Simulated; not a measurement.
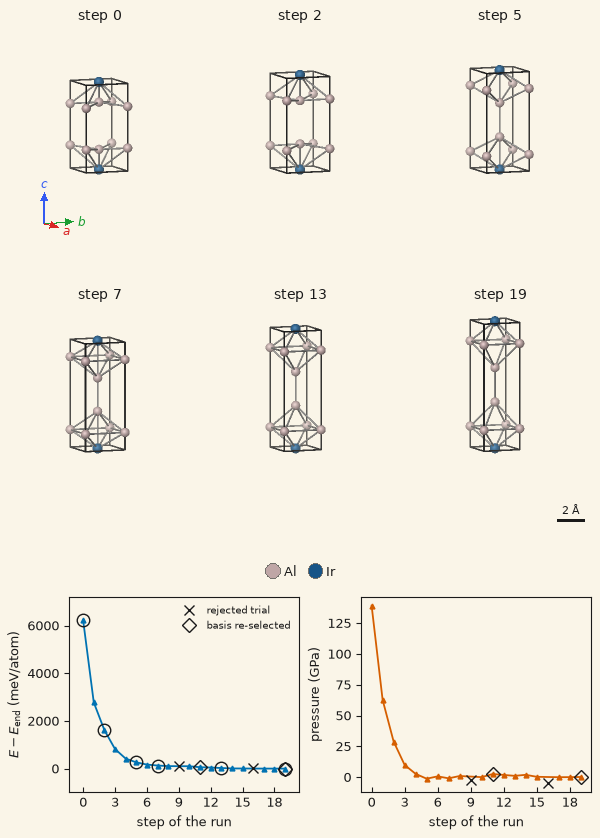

Frames of a relaxation of a crystal of Al4Ir (a generated structure, set up in P4/mmm) (coarse preliminary run), marked on the history of the run. The picture is a ball-and-stick view of the cell of the calculation, seen slightly off an axis.

All numbers below come from DFT PBE, scalar-relativistic, plane waves, PAW.

The input:
```yaml
crystal:
  lattice:
    - [3.37637179, 0.0, 0.0]
    - [0.0, 3.37637179, 0.0]
    - [0.0, 0.0, 6.70380037]
  atoms:
    - { symbol: Al, position: [0.0, 0.0, 0.26226401] }
    - { symbol: Al, position: [0.0, 0.0, 0.73773599] }
    - { symbol: Al, position: [0.5, 0.5, 0.23011864] }
    - { symbol: Al, position: [0.5, 0.5, 0.76988136] }
    - { symbol: Ir, position: [0.5, 0.5, 0.0] }
basis:
  ecutwfc: 420
kpoints:
  mp_grid: { grid: [6, 6, 4] }
hamiltonian:
  xc: pbe
scf:
  occupations: { method: gaussian, width: 0.1 }
  lower_state_search: "off"
output:
  forces: true
  stress: true
  eigenvalues: true
relax:
  adjacent_minimum: "off"
  f_tol: 0.04
  max_steps: 70
  cell: { stress_tol: 0.4 }
```

Run as
```bash
dft run input.yaml --threads 1 --pin off --max-ram 2560MiB --backend cpu --events-out ev --progress --plain --runs-dir out
```

Question: What happens along the run?

Answer: The largest moves relative to the cell, 1.30 Å, are those of Al3 and Al4. Al3 goes along +c. Ir stays in place. The volume changes by +7.6 %, with a = b 3.376 → 2.907 Å (−13.9 %), c 6.704 → 9.731 Å (+45.2 %). Among the contacts that change: Al3–Ir5 1.543 → 3.543 Å, Al3–Al4 3.618 → 2.645 Å, Al1–Al1 3.376 → 2.907 Å, Ir5–Ir5 3.376 → 2.907 Å. Near contacts open: Al3–Ir5 (1.54 → 3.54 Å), Al4–Ir5 (1.54 → 3.54 Å). Among the angles between lasting bonds that change: Al1–Al3–Al1 169.7° → 93.3°, Al1–Al3–Al1 89.5° → 61.9°. The space group stays P4/mmm (No. 123). After 15 accepted moves (19 points after the start) the energy has fallen by 6214 meV per atom. Largest force component: 54 eV/Å at the start, 0.017 eV/Å at the end. Pressure: 139.16 GPa at the start and 0.13 GPa at the end. The line search rejected the trial steps at points 9, 16 of the run, counted from 0. The SCF was repeated twice at an unchanged geometry on a basis and grid sized afresh for the cell, which shifted the energy by 40.9 meV per atom at most. Energy changes below include the shifts from bases selected anew. From step 0 to 2: Al atoms move most (0.30 Å), volume +16.2 %, energy −4600 meV per atom. From step 2 to 5: Al atoms move most (0.52 Å), volume +2.7 %, energy −1350 meV per atom. From step 5 to 7: Al atoms move most (0.13 Å), volume −6.2 %, energy −133 meV per atom. From step 7 to 13: Al atoms move most (0.13 Å), volume −4.4 %, energy −105 meV per atom. From step 13 to 19: Al atoms move most (0.05 Å), volume +0.6 %, energy −25.7 meV per atom.

```csv
step,"E − E(0), meV/atom","largest force component, eV/Å","pressure, GPa","volume, Å³/atom",note
0,0.00,54.2194,139.16,15.285,
1,-3439.99,19.8778,62.70,15.999,
2,-4599.99,11.0341,28.87,17.768,
3,-5393.20,5.9118,9.91,18.423,
4,-5792.90,2.7013,2.65,18.405,
5,-5949.99,1.1462,-1.24,18.240,
6,-6044.70,0.1204,0.64,17.193,
7,-6083.43,0.0999,-0.94,17.108,
8,-6109.15,0.2546,0.93,16.482,
9,-6088.09,1.2646,-2.33,16.239,rejected
10,-6113.93,0.0399,0.01,16.354,
11,-6154.84,0.0257,2.56,16.354,"same geometry, new basis"
12,-6168.03,0.2076,1.79,16.400,
13,-6188.22,0.0559,1.06,16.348,
14,-6205.80,0.1575,1.90,16.156,
15,-6208.56,0.4152,0.28,16.428,
16,-6168.14,0.4851,-5.10,17.740,rejected
17,-6212.28,0.0429,-0.04,16.444,
18,-6212.82,0.0193,0.02,16.444,
19,-6213.96,0.0172,0.13,16.444,"same geometry, new basis"
```

The PBE cell relaxation behind this (5 atoms in its input) took 61 s of wall time on one thread of Arm Neoverse V1, with a peak memory of 0.36 GiB. The host was shared, and the program was a development build.
